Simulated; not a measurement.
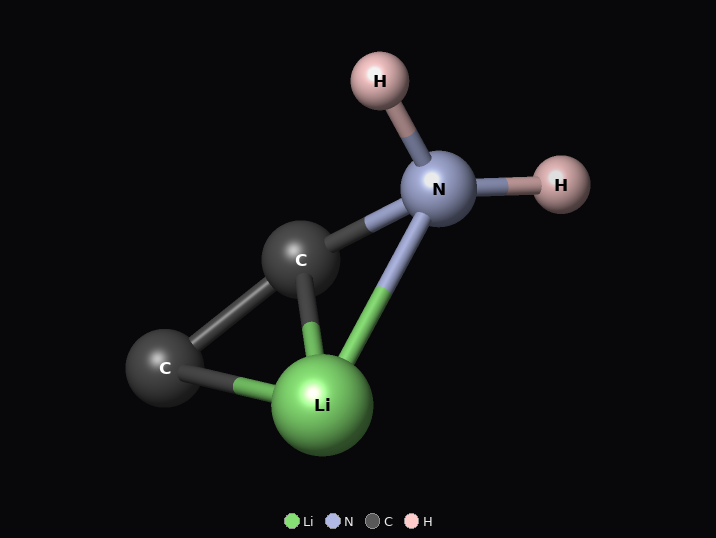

Starting geometry of the run.

Input file:

```yaml
crystal:
  periodic: [false, false, false]
  atoms:
    - {symbol: Li, position_ang: [-1.330433, -0.701310, -0.413595]}
    - {symbol: N, position_ang: [0.636172, -0.954466, -0.602469]}
    - {symbol: C, position_ang: [0.339241, 0.074451, 0.109510]}
    - {symbol: C, position_ang: [-0.428112, 0.866895, 0.711286]}
    - {symbol: H, position_ang: [1.225007, -0.753802, -1.403478]}
    - {symbol: H, position_ang: [0.784583, -1.694705, 0.083403]}
basis:
  gaussian: {orbitals: def2-SVP}
hamiltonian: {xc: pbe, dispersion: d4}
relax: {f_tol: 0.03, max_steps: 250}
```

It was started with:

```sh
dft run in.yaml --threads 2 --pin off --events-out ev --progress --plain --max-ram 4352MiB
```

Output (its end):

```
mean field -3791.06704514 eV, -139.3191442314 hartree, gradient 1.5e-5 eV, S^2 0.000000; 1 other end points of the search recorded, 0 dependent functions left out
the calculation of the forces begins
reference -3791.06708503 eV, -139.3191456974 hartree; 12, 12 occupied and 49, 49 virtual orbitals, 740 factors
Total energy: -3791.14857055 eV, -139.3221402350 hartree
Atom 0 at    -2.591266     0.901713     0.458571 Å, force    -0.000578    -0.000802    -0.000720 eV/Å
Atom 1 at     1.189772    -1.227319    -0.641941 Å, force     0.003959    -0.002681    -0.000659 eV/Å
Atom 2 at     0.073312    -0.537128    -0.273730 Å, force    -0.000425    -0.002993    -0.002714 eV/Å
Atom 3 at    -0.986054     0.054847     0.031222 Å, force    -0.002712     0.005552     0.003844 eV/Å
Atom 4 at     1.843335    -0.695218    -1.227734 Å, force    -0.000369    -0.000097     0.001236 eV/Å
Atom 5 at     1.697359    -1.659831     0.138270 Å, force     0.000126     0.001021    -0.000987 eV/Å
Dipole moment:    -0.573240     0.508061     0.298080 e Å
```

Cost: the calculation behind this (6 atoms in its input) took 22 s on 2 threads of Arm Neoverse V2. The host was shared, so the time is rough. The program was a development build.
